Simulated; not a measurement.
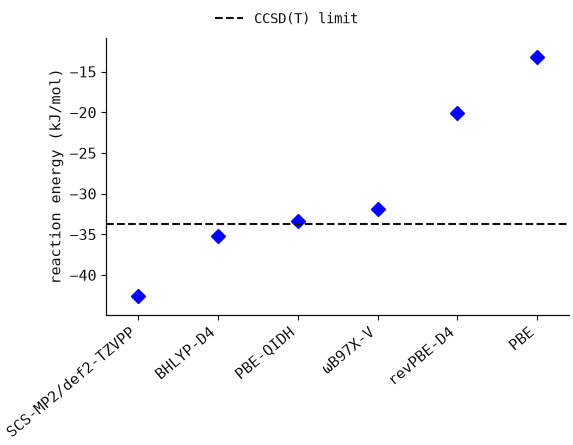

Electronic reaction energy of GeSiH₅O₂Cl ([OH][Ge]([OH])([SiH3])[Cl]) + CH₇NSi (CN[SiH3]) → CH₉NSi₂ (CN([SiH3])[SiH3]) + GeH₃O₂Cl ([OH][GeH]([OH])[Cl]) (SMILES in brackets) at several levels (functionals in def2-TZVPP unless a basis is named), isolated molecules at PBE0-D4 triple-zeta geometries, minima by their frequencies, no zero-point or thermal terms. The line is frozen-core CCSD(T) at the basis limit (MP2 extrapolated from triple and quadruple zeta, plus CCSD(T) less MP2 in a smaller set). PBE-QIDH holds a correlation term that converges slowly with the basis, so part of the distance to the limit is basis error. No dispersion term is added to PBE-QIDH and PBE. The distance of SCS-MP2/def2-TZVPP to the limit includes basis error.

**What range do the values span, the line included?**

From −42.6 kJ/mol (SCS-MP2/def2-TZVPP) to −13.2 kJ/mol (PBE).

**What do zero-point energy and temperature add?**

Zero-point change −3.9 kJ/mol; at 298.15 K and 1 bar the CCSD(T) limit plus thermal terms gives an enthalpy of reaction of −39.8 and a free energy of −37.0 kJ/mol (harmonic PBE0-D4 modes, ideal gas).

Caveats: no scalar relativity up to krypton; outer-core shells are correlated without core-valence functions, which makes the correlated values less sure.
